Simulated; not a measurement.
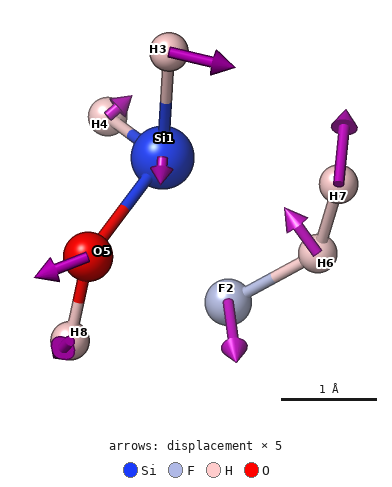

A constrained relaxation of SiH5OF. The starting structure is drawn; purple arrows show the displacements, magnified 5 times. The two geometries are superimposed by the best rigid fit.

Style: ball-and-stick. Shown at a tilt.

The reaction that was planned forms Si1–H7, F2–H6 and breaks Si1–F2, H6–H7 (atoms numbered from 1 in input order).

Theory: RKS PBE0-D4/def2-SVP. Set-up: held fixed: the distance between atoms 1 (Si) and 7 (H), the distance between atoms 2 (F) and 6 (H), the distance between atoms 1 (Si) and 2 (F), the distance between atoms 6 (H) and 7 (H), counting from 1; force threshold 0.08 eV/Å; at most 120 steps.

Question: What happened in the run?

Answer: The optimiser took 6 steps. The atom that moves furthest after the best rigid fit is H7 (0.20 Å). By element the largest moves are H 0.20 Å, F 0.19 Å, O 0.12 Å, Si 0.06 Å. Some distances before and after: Si1–H6 1.996 → 1.867 Å, Si1–O5 1.607 → 1.652 Å, Si1–H4 1.448 → 1.484 Å, Si1–H3 1.456 → 1.490 Å. Among the angles between lasting bonds that change: Si1–O5–H8 120.6° → 113.7°, H3–Si1–O5 98.2° → 101.4°.

Time and hardware: the PBE0-D4/def2-SVP run behind this (8 atoms in its input) took 8 s on 2 threads (processor not recorded). The program was a development build.
